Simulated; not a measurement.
# Calculations on Si2NH5F and related structures

### Relaxation

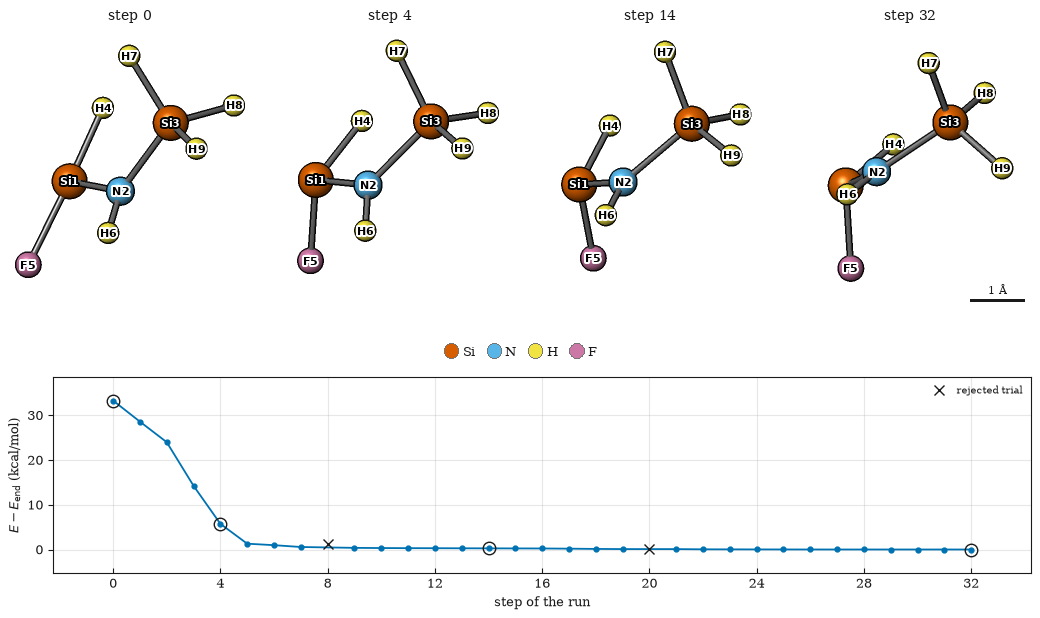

Frames of a relaxation of Si₂NH₅F (multiplicity 2), marked on the history of the run. The picture is a ball-and-stick view, seen from a free direction.

It is one of the separated products of a reaction.

All numbers below come from an electronic-structure code, UKS PBE0-D4/def2-TZVP. (force threshold 0.005 eV/Å; at most 200 steps)

> What happens along the run?

The energy falls by 33.3 kcal/mol in 30 accepted moves (32 points after the start). The largest force component goes from 2.2 to 0.0044 eV/Å. The line search rejected the trial steps at points 8, 20 of the run, counted from 0. The atom that moves furthest after the best rigid fit is H6 (1.13 Å). Largest moves by element: H 1.13 Å, F 0.93 Å, N 0.64 Å, Si 0.16 Å. Some distances before and after: Si1–F5 1.749 → 1.607 Å, Si1–H4 1.553 → 1.490 Å, Si1–N2 1.734 → 1.712 Å, Si3–H8 1.488 → 1.482 Å. Bond angles that change, for instance: H4–Si1–F5 171.6° → 107.7°, N2–Si1–F5 93.3° → 111.2°, N2–Si1–H4 94.6° → 107.2°. Among other motions, groups turn about N2–Si3 by about 60°. The run took about 50 s of wall time on a shared GPU. From step 0 to 4: F5 moves most (0.66 Å), energy −27.5 kcal/mol. From step 4 to 14: H6 moves most (0.52 Å), energy −5.48 kcal/mol. From step 14 to 32: H7 moves most (0.61 Å), energy −0.26 kcal/mol.

| step | E − E(0), kcal/mol | largest force component, eV/Å | note |
| --- | --- | --- | --- |
| 0 | 0.00 | 2.1984 |  |
| 1 | -4.70 | 1.8090 |  |
| 2 | -9.30 | 2.3822 |  |
| 3 | -19.04 | 1.7651 |  |
| 4 | -27.54 | 1.0576 |  |
| 5 | -31.98 | 0.5573 |  |
| 6 | -32.31 | 0.3610 |  |
| 7 | -32.72 | 0.0901 |  |
| 8 | -32.08 | 0.4504 | rejected |
| 9 | -32.91 | 0.0472 |  |
| 10 | -32.95 | 0.0783 |  |
| 11 | -32.98 | 0.0493 |  |
| 12 | -32.99 | 0.0158 |  |
| 13 | -33.01 | 0.0320 |  |
| 15 | -33.04 | 0.0557 |  |
| 16 | -33.05 | 0.1510 |  |
| 17 | -33.09 | 0.0806 |  |
| 18 | -33.15 | 0.0179 |  |
| 19 | -33.18 | 0.0614 |  |
| 20 | -33.16 | 0.1429 | rejected |
| 22 | -33.24 | 0.0522 |  |
| 23 | -33.25 | 0.0504 |  |
| 24 | -33.26 | 0.0601 |  |
| 25 | -33.27 | 0.0537 |  |
| 26 | -33.27 | 0.0427 |  |
| 27 | -33.28 | 0.0187 |  |
| 29 | -33.28 | 0.0085 |  |
| 30 | -33.28 | 0.0051 |  |
| 31 | -33.28 | 0.0029 |  |
| 32 | -33.28 | 0.0044 |  |

### Relaxation

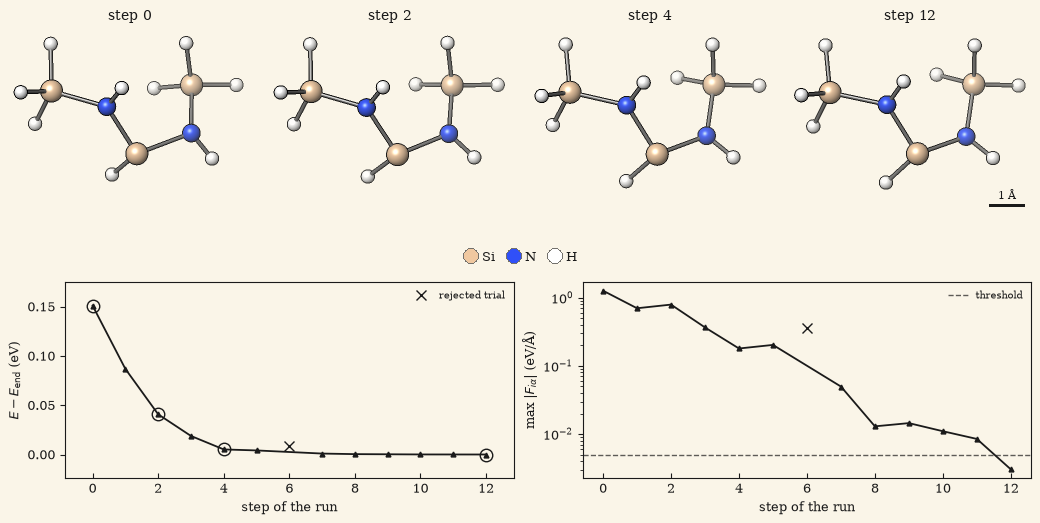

Frames of a relaxation of Si₃N₂H₉ (multiplicity 2), marked on the history of the run. Style: ball-and-stick. Shown from a free direction.

All numbers below come from an electronic-structure code, UKS PBE0-D4/def2-TZVP.

The input:
```yaml
crystal:
  periodic: [false, false, false]
  atoms:
    - {symbol: Si, position_ang: [0.329016, -0.828228, 1.269861]}
    - {symbol: N, position_ang: [1.637151, 0.077060, 0.467282]}
    - {symbol: Si, position_ang: [1.659910, 0.045819, -1.307228]}
    - {symbol: N, position_ang: [-1.105708, -0.381796, 0.460424]}
    - {symbol: Si, position_ang: [-2.368290, -1.404773, -0.146654]}
    - {symbol: H, position_ang: [0.522945, -2.297998, 1.078696]}
    - {symbol: H, position_ang: [2.547318, -0.122836, 0.871910]}
    - {symbol: H, position_ang: [3.043577, 0.381674, -1.726344]}
    - {symbol: H, position_ang: [0.702451, 1.053721, -1.809860]}
    - {symbol: H, position_ang: [1.294616, -1.301499, -1.813247]}
    - {symbol: H, position_ang: [-1.310806, 0.618251, 0.459499]}
    - {symbol: H, position_ang: [-3.643191, -1.198227, 0.588169]}
    - {symbol: H, position_ang: [-1.916442, -2.808155, 0.023459]}
    - {symbol: H, position_ang: [-2.613041, -1.132413, -1.587718]}
basis:
  gaussian: {orbitals: def2-TZVP}
magnetization: {spin_polarized: true, initial_magnetization: 1}
hamiltonian: {xc: pbe0, dispersion: d4}
relax: {f_tol: 0.005, max_steps: 200}
```

Launched with:
```bash
dft run in.yaml --threads 4 --pin off --events-out ev --progress --plain --max-ram 66560MiB --backend cuda --devices 0, --max-vram 37GiB
```

**Describe the path.**

The atom that moves furthest after the best rigid fit is H6 (0.47 Å). By element the largest moves are H 0.47 Å, N 0.34 Å, Si 0.07 Å. Among the contacts that change: Si1–N2 1.782 → 1.726 Å, N2–Si3 1.775 → 1.732 Å, Si1–N4 1.707 → 1.727 Å, N2–H7 1.016 → 1.009 Å. Among the angles between lasting bonds that change: Si1–N2–Si3 116.8° → 125.5°, Si1–N2–H7 112.2° → 117.8°, Si3–N2–H7 112.5° → 116.6°. Over 11 accepted moves (12 points after the start) the energy falls by 0.151 eV. Largest force component: 1.3 eV/Å at the start, 0.003 eV/Å at the end. The line search rejected the trial step at point 6 of the run, counted from 0. The run took about 40 s of wall time on a shared GPU. From step 0 to 2: H6 moves most (0.16 Å), energy −0.110 eV. From step 2 to 4: H6 moves most (0.25 Å), energy −0.036 eV. From step 4 to 12: H10 moves most (0.11 Å), energy −0.005 eV.

### Reaction

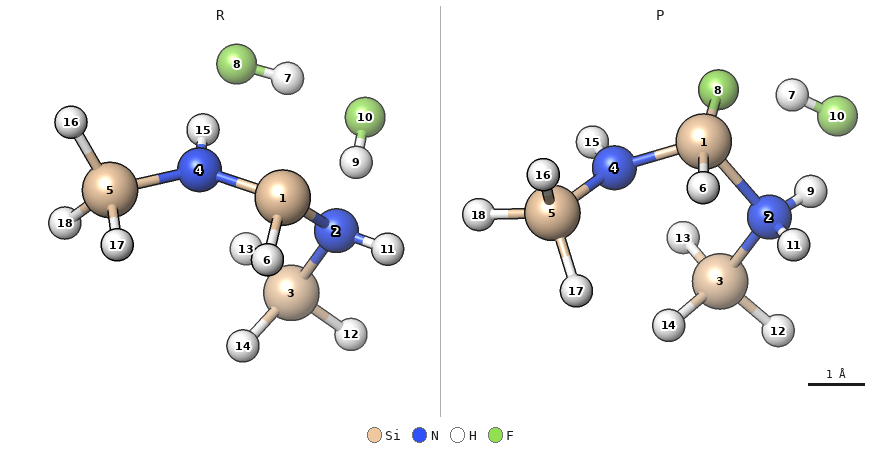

Reactant (R) and product (P) of one elementary step of Si₃N₂H₁₁F₂ (multiplicity 2). Style: ball-and-stick. Shown at a tilt.

Stationary points at PBE0-D4/def2-TZVP, single-point energies with PBE-QIDH, B97M-V, wB97M-V, BLYP-D4 (def2-TZVPP where no basis is named). The energies are electronic, without zero-point or thermal terms, and both ends are the minima reached downhill from the saddle, with any fragments still in contact.

R:
```xyz
18

Si    0.3311   -0.8253    1.2712
N     1.6356    0.0873    0.4709
Si    1.6626    0.0548   -1.3035
N    -1.1044   -0.3881    0.4582
Si   -2.3594   -1.4191   -0.1509
H     0.5343   -2.2940    1.0817
H    -0.2926    2.6827    0.7504
F    -1.2101    2.5460    0.5436
H     1.4288    1.5604    0.8350
F     1.2315    2.5202    1.0383
H     2.5460   -0.1068    0.8777
H     3.0451    0.3987   -1.7198
H     0.7002    1.0566   -1.8091
H     1.3065   -1.2951   -1.8093
H    -1.3155    0.6107    0.4561
H    -3.6372   -1.2197    0.5809
H    -1.8995   -2.8196    0.0213
H    -2.6026   -1.1493   -1.5927
```

P:
```xyz
18

Si   -0.3852    0.1721    1.3249
N     1.4081    0.2300    0.5400
Si    1.3856    0.1269   -1.2685
N    -1.4481   -0.1513   -0.0060
Si   -2.1252   -1.7117   -0.3352
H    -0.1499   -1.3248    1.6626
H     0.8444    2.7741    1.1168
F    -0.4364    1.9027    1.0767
H     1.8795    1.0986    0.8161
F     1.7696    2.9923    1.0501
H     1.9282   -0.5488    0.9354
H     2.7970    0.2860   -1.6990
H     0.5642    1.2400   -1.7752
H     0.8892   -1.2125   -1.6354
H    -1.9085    0.6429   -0.4269
H    -2.7861   -2.3219    0.8487
H    -1.0849   -2.6601   -0.8160
H    -3.1411   -1.5343   -1.4090
```

What is the transition state like, and how high is the barrier?

Counted by bonded pieces, R holds HF + HF + Si₃H₉N₂ and P holds HF + Si₃H₁₀N₂F. From R over the saddle to P, bonds form: Si1–F8 (3.78 → 2.42 → 1.75 Å), N2–H9 (1.53 → 1.19 → 1.03 Å), H7–F10 (1.56 → 1.27 → 0.95 Å). Bonds break: H7–F8 (0.95 → 1.04 → 1.55 Å), H9–F10 (1.00 → 1.24 → 1.91 Å). The saddle has one imaginary mode, 324i cm⁻¹. With PBE-QIDH the barrier is 7.2 kcal/mol from R and 14.4 kcal/mol from P, and P lies 7.1 kcal/mol below R.

| level | barrier from R (kcal/mol) | barrier from P (kcal/mol) | P less R (kcal/mol) |
| --- | --- | --- | --- |
| PBE-QIDH | 7.2 | 14.4 | −7.1 |
| B97M-V | 6.9 | 17.7 | −10.8 |
| wB97M-V | 5.7 | 15.3 | −9.5 |
| BLYP-D4 | 4.7 | 9.1 | −4.4 |

Saddle geometry:

```xyz
18

Si   -0.0105   -0.2423    1.3915
N     1.4775    0.3135    0.4505
Si    1.3721    0.0556   -1.3230
N    -1.3413   -0.2454    0.3133
Si   -2.2028   -1.5820   -0.3747
H     0.3215   -1.6947    1.5951
H     0.3764    2.5342    1.1636
F    -0.5509    2.1157    1.3611
H     1.6389    1.4766    0.6291
F     1.5935    2.6997    0.8348
H     2.2969   -0.1540    0.8330
H     2.7400    0.2627   -1.8561
H     0.4289    1.0483   -1.8694
H     0.9304   -1.3323   -1.5930
H    -1.7414    0.6764    0.1850
H    -3.5931   -1.6684    0.1451
H    -1.4602   -2.8189   -0.0306
H    -2.2756   -1.4446   -1.8554
```

The saddle point in the same view, with dashed sticks for the bonds that form or break:

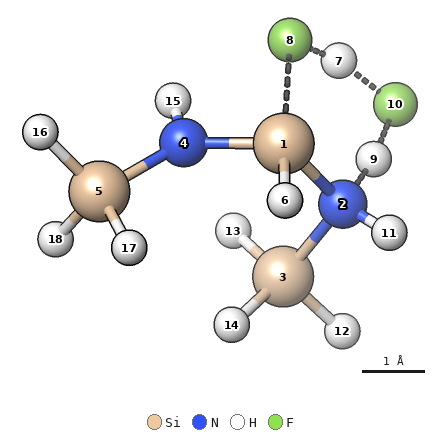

### Path

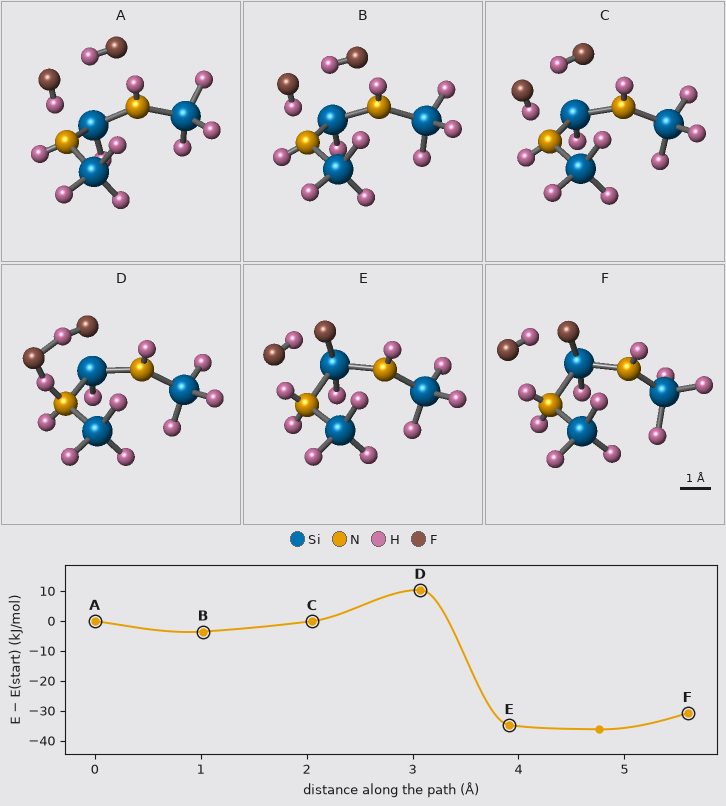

A nudged-elastic-band calculation for Si$_{3}$N$_{2}$H$_{11}$F$_{2}$ (multiplicity 2). Images are numbered from 0 (start) to 6 (end). Frames A to F are images 0, 1, 2, 3, 4, 6. The picture is a ball-and-stick view, seen from a free direction.

The calculation used UKS PBE0-D4/def2-SVP. Settings: 5 movable images; climbing image.

Question: Describe the mechanism and the energy profile.

Answer: Relative to the start the highest point is image 3 at +10.4 kJ/mol and the end lies at −30.8 kJ/mol, but the profile dips to −3.6 kJ/mol at image 1 on the way, so an end point isn't at the bottom of its valley along this path. Breaking: 2 F–H (0.95–1.00 → 1.55–1.91 Å). Forming: F–H (1.56 → 0.95 Å), H–N (1.53 → 1.03 Å), F–Si (3.78 → 1.75 Å). The band converged in 14 iterations. The largest component of the band force went from 3.2 to 0.049 eV/Å. The climbing image converged on the top of the path. The largest force component is 0.46 eV/Å at the start and 0.65 eV/Å at the end; unless such forces sit on atoms held in place, that end is no minimum, and the barrier measured from it can be far off.

The run took about 220 s of wall time on a shared GPU.

Hardware for the timed runs behind this: one NVIDIA H100 GPU, with 4 threads of AMD EPYC 7R13. The hosts and some GPUs were shared, and the program was a development build.
